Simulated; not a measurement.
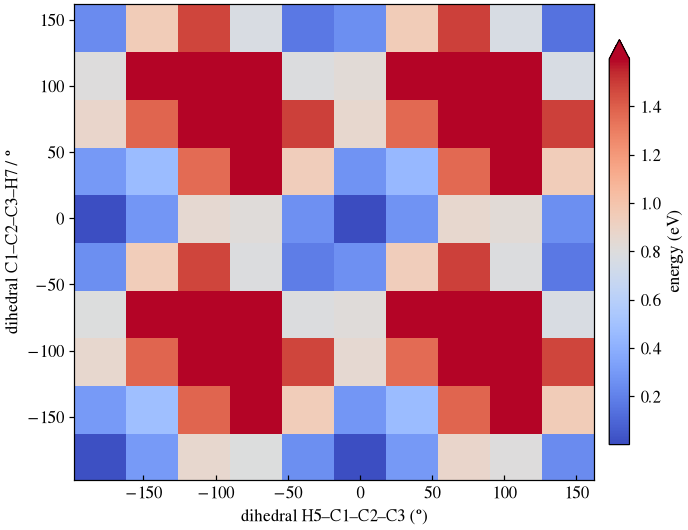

Energy landscape of C₃H₄F, SMILES C=C([CH2-])F, charge −1. The first coordinate is: dihedral H5–C1–C2–C3; the second: dihedral C1–C2–C3–H7. Nothing is relaxed (all other coordinates rigid). The grid has 10 × 10 points. Points are written as (first, second). Energies are in eV, from the relaxed molecule at the same level. Energies and slopes of some neighbouring points disagree (a jump in structure or state, or too coarse a mesh). Theory: RKS PBE0-D4/def2-SVPD.

In the figure: one coloured cell a grid point, one colour for all values above the top of the scale. 

> Summarise what can be read from the map.

The lowest grid point is at (0°, 0°), 0.00 eV from the relaxed molecule at the same level. Some other grid points that lie below all their computed neighbours, which need not make them true minima: (0°, −180°) (0.010 eV higher); (−180°, 0°) (0.010 eV higher); (−180°, −180°) (0.014 eV higher). The highest grid point, (−108°, −72°), lies 3.13 eV above the lowest.

Each point was launched as `dft run input.yaml --threads 1 --pin off --max-ram 2560MiB --backend cpu --events-out ev --progress --plain --runs-dir out`. The whole map (100 points run) took 10 min on 1 thread of Intel(R) Xeon(R) Platinum 8259CL CPU @ 2.50GHz (Skylake/Cascade Lake) (shared host).
